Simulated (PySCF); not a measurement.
## Geometry relaxation of C12H16Ta

- system: C12H16Ta (Ta(C5H4Me)2H2), multiplicity 2
- method: PBE0/def2-SVP (PySCF 2.14.0)

The run did not end well. It belongs to a series of runs on one base structure; here: ligand (both): Cl to H.

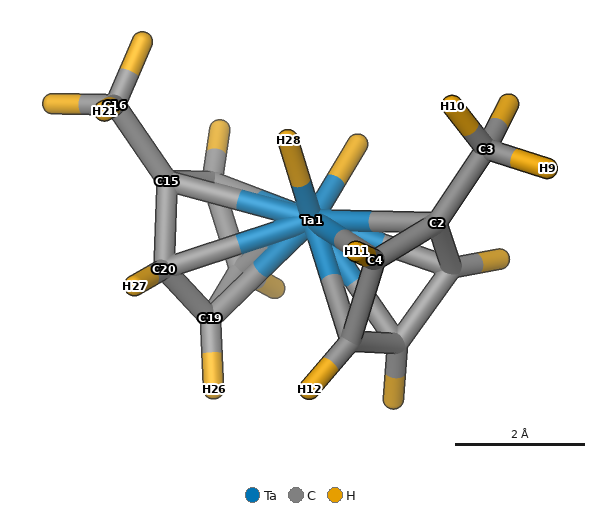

Fig. 1: The starting structure (stick view, seen at a tilt; atoms are numbered from 1 in the order of the input). Sticks mark near contacts.

### The input
```
{"job": {"xc": "PBE0", "basis": "def2-SVP", "d3": "d3bj", "grid": 1, "maxiter": 40, "shake": 0.03, "kind": "geom"}, "charge": 0, "multiplicity": 2}
Ta     0.044900    -0.284880     0.003140
C      0.405410    -0.200660     2.277610
C      1.694150    -0.156540     2.946120
C     -0.293830     0.944350     1.978990
C     -1.642840     0.442520     1.498390
C     -1.610210    -0.936080     1.531590
C     -0.306540    -1.361420     2.005190
H      2.399400    -1.008040     2.700810
H      1.593870    -0.130260     4.111790
H      2.300900     0.743310     2.734760
H     -0.165060     1.962790     2.208630
H     -2.473440     1.075030     1.290310
H     -2.507450    -1.575180     1.256630
H     -0.078060    -2.363980     2.231760
C      0.221810     0.498680    -2.246230
C      1.269870     1.464920    -2.843260
C      0.270200    -0.853170    -2.241810
C     -1.012560    -1.336360    -1.754270
C     -1.789620    -0.249830    -1.477070
C     -1.105540     0.957550    -1.750280
H      1.199340     2.420600    -2.451810
H      1.086550     1.457400    -3.961760
H      2.292410     1.038650    -2.813810
H      1.047850    -1.491560    -2.647480
H     -1.251340    -2.424600    -1.714440
H     -2.850800    -0.205320    -1.170840
H     -1.403860     1.904540    -1.663150
H      1.260970     0.933390     0.028400
H      1.283990    -1.308030    -0.037370
```

The first line tells a small driver script what to run in PySCF; the rest is the geometry in Å.

Machine: 1 CPU thread, shared host.

Launch command:
```bash
OMP_NUM_THREADS=1 python <driver script> task.json out
```

### What the run reported

| quantity | value |
| --- | --- |
| outcome | stopped at the time limit |
| wall time | 64 min |
| peak memory | 2.1 GiB |

### What went wrong

The run was cut off by its time limit, so the output is incomplete.

Hardware: one thread of Arm Neoverse N1. The machine was shared with other jobs.
